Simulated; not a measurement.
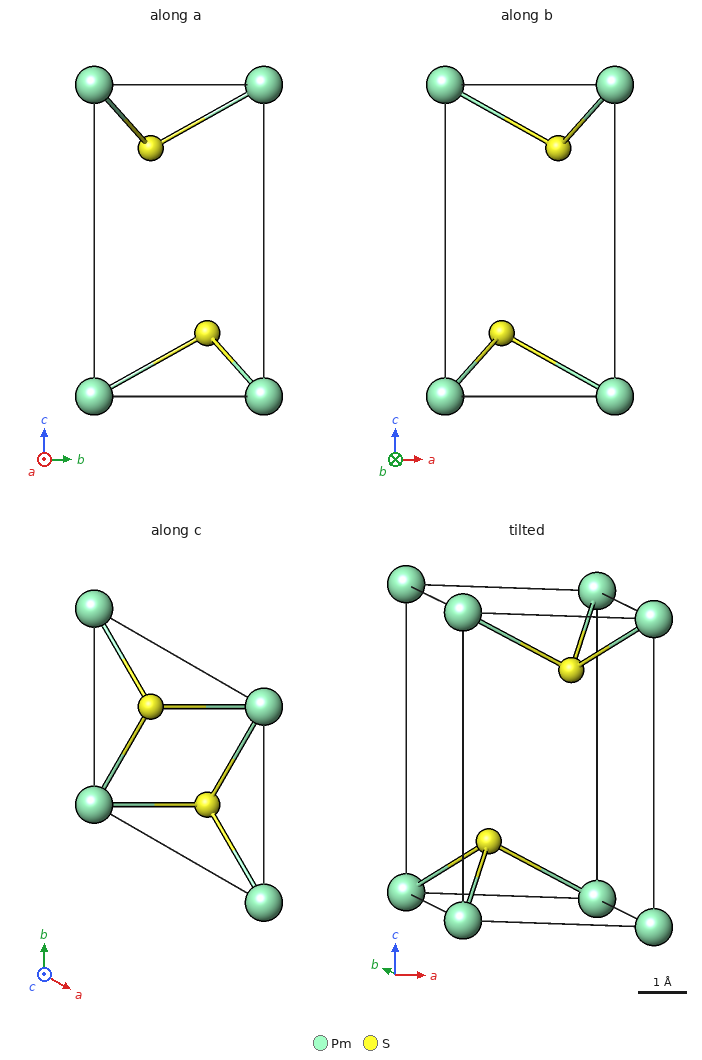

The structure above is drawn in ball-and-stick style and viewed along the a axis, along the b axis, along the c axis and slightly off an axis. The wireframe shows the conventional unit cell.

Lattice parameters: a = 4.139 Å, b = 4.139 Å, c = 6.581 Å, α = 90.00°, β = 90.00°, γ = 120.00°.

Express the structure as a table of Wyckoff sites, with free fractional coordinates to two decimals.

Space group P-3m1 (No. 164).
```
atom  site       x       y     z
  Pm    1a    0.00    0.00  0.00
   S    2d  0.3333  0.6667  0.20
```

The model was built from a structure type filled with these elements by a generator (whether the compound takes this form wasn't checked). It was relaxed at fixed volume with DFT PBE, scalar-relativistic, plane waves, PAW.

Cost: the PBE fixed-volume relaxation behind this (3 atoms in its input) took 74 s on 2 threads of Arm Neoverse V2, with a peak memory of 0.93 GiB. The host was shared, so the time is rough. The program was a development build.
